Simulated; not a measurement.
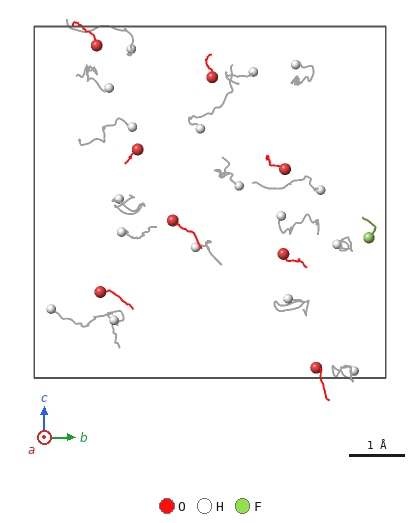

First-principles dynamics of a periodic cell with 8 H2O + 1 HF at 0.995 g/cm³, 65 fs long. Lines trace each atom's path, in the colour of its element; spheres stand at the starting positions. Seen along the a axis in the simulation cell.

These are results of DFT r2SCAN-D3(BJ), scalar-relativistic, plane waves, PAW, not measurements. Set-up: plane-wave cutoff 500 eV; k-point mesh 1 × 1 × 1; Fermi-Dirac smearing 0.05 eV; Langevin thermostat (NVT); set temperature 1000 K; time step 0.5 fs; friction 0.02 per fs.

Input file:
```yaml
crystal:
  lattice:
    - [6.495065, 0.0, 0.0]
    - [0.0, 6.495065, 0.0]
    - [0.0, 0.0, 6.495065]
  atoms:
    - { symbol: O, position: [0.9643363, 0.71353504, 0.59402499] }
    - { symbol: H, position: [0.87193897, 0.81477769, 0.5342996] }
    - { symbol: H, position: [0.90878049, 0.58285135, 0.54640419] }
    - { symbol: O, position: [0.66223522, 0.39412312, 0.44796891] }
    - { symbol: H, position: [0.5518063, 0.45925333, 0.37150506] }
    - { symbol: H, position: [0.65471109, 0.24877986, 0.41511859] }
    - { symbol: O, position: [0.07700421, 0.80203964, 1.02904214] }
    - { symbol: H, position: [-0.02721597, 0.90971795, 1.01984274] }
    - { symbol: H, position: [0.08008311, 0.74389557, 0.89157488] }
    - { symbol: O, position: [0.87238258, 0.17770549, 0.94587047] }
    - { symbol: H, position: [0.95737147, 0.21307029, 0.8249336] }
    - { symbol: H, position: [0.75707172, 0.27627356, 0.93605371] }
    - { symbol: O, position: [0.14816683, 0.29437596, 0.65007229] }
    - { symbol: H, position: [0.16452638, 0.24157947, 0.50904868] }
    - { symbol: H, position: [0.28307633, 0.27926298, 0.7138773] }
    - { symbol: O, position: [0.58852279, 0.5063164, 0.8555525] }
    - { symbol: H, position: [0.67968144, 0.62363113, 0.87053774] }
    - { symbol: H, position: [0.60409812, 0.47285124, 0.70893569] }
    - { symbol: O, position: [0.34382964, 0.70887405, 0.35287727] }
    - { symbol: H, position: [0.26362338, 0.72216945, 0.22522513] }
    - { symbol: H, position: [0.23874893, 0.70304083, 0.46075164] }
    - { symbol: O, position: [0.18565989, 0.18810563, 0.24460818] }
    - { symbol: H, position: [0.06281205, 0.22698074, 0.16402649] }
    - { symbol: H, position: [0.21383177, 0.04828596, 0.19603634] }
    - { symbol: F, position: [0.63573671, 0.95211293, 0.39895407] }
    - { symbol: H, position: [0.51552714, 0.86180624, 0.3798407] }
basis:
  ecutwfc: 500.0
kpoints:
  mp_grid: { grid: [1, 1, 1] }
hamiltonian:
  xc: r2scan
  dispersion: d3bj
scf:
  occupations: { method: fermi_dirac, width: 0.05 }
  lower_state_search: "off"
md:
  timestep: 0.5
  n_steps: 130
  ensemble: nvt_langevin
  temperature: 1000.0
  initial_velocities: maxwell_boltzmann
  seed: 269211
  friction: 0.02
```

Command:
```bash
dft run input.yaml --threads 1 --pin off --max-ram 3072MiB --backend cpu --events-out ev --progress --plain --runs-dir out
```

### What do the traces tell about the motion?

Root-mean-square distances from the starting positions over the second half, with the common drift of all atoms taken out: H 0.66 Å, O 0.48 Å, F 0.32 Å. The heavy atoms stay within a fraction of a molecule's size of their starting places; so short a run doesn't tell a liquid from a solid. The mean temperature in the second half is 704 K (standard deviation 69 K). The potential energy still changes at the end, so equilibrium isn't shown. The potential energy in the second half lies on average 79.2 meV per atom above the first frame.

Limits of the set-up: the periodic images lie only 6.5 Å apart, so the values are limited by the cell's size.

Cost: 13 min on 1 thread of AMD EPYC 9R45 96-Core Processor (Zen 5) (shared host), peak memory 0.96 GiB.
